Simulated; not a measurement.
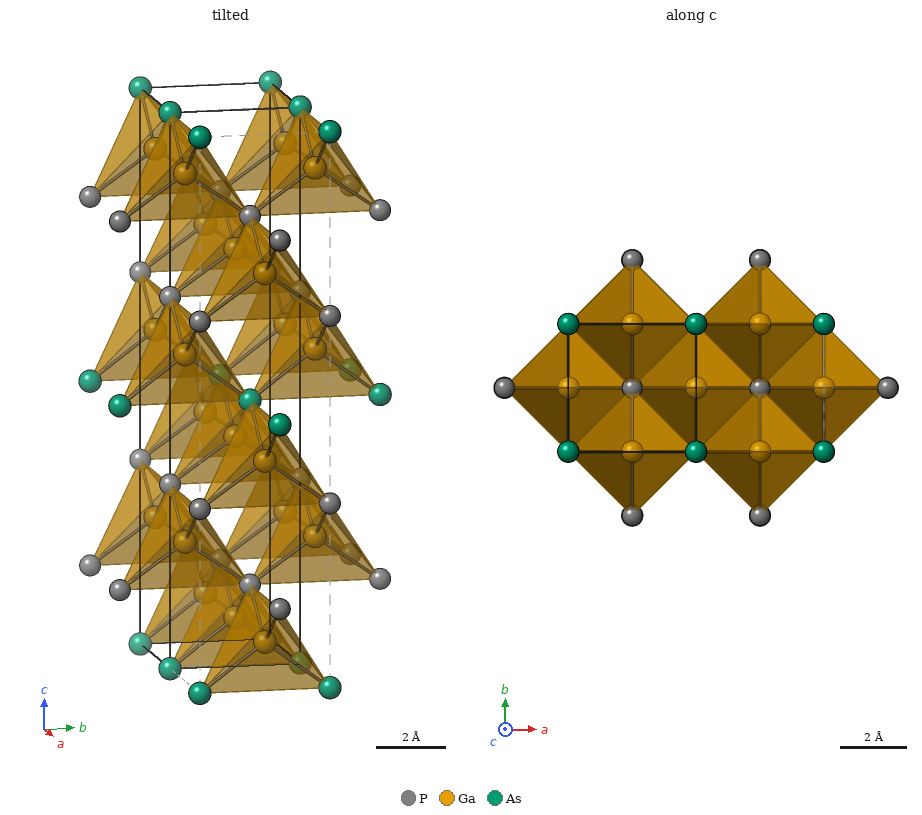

The image is a polyhedral drawing of a crystal, viewed slightly off an axis and along the c axis. The conventional unit cell (solid box) is repeated to 2×1×1 cells. Some atoms of the next cells are drawn as well.

Ga$_{3}$AsP$_{2}$, space group I-4m2 (No. 119), a = 3.90 Å, b = 3.90 Å, c = 16.57 Å, α = 90.00°, β = 90.00°, γ = 90.00°.

All computed values are from difference of finished runs, DFT, PBE, plane waves, PAW. Settings: plane-wave cutoff 420 eV.

Is it conducting or gapped at this level?

Answer. A semiconductor at this level, with a gap of 1.31 eV.

The structure was taken from a structure type filled with these elements by a generator (whether the compound takes this form wasn't checked). Earlier steps of the study, as a rule a relaxation of our own, may have changed the cell and positions, so they can lie some per cent off the listed ones. A calculation with the program used it as input.
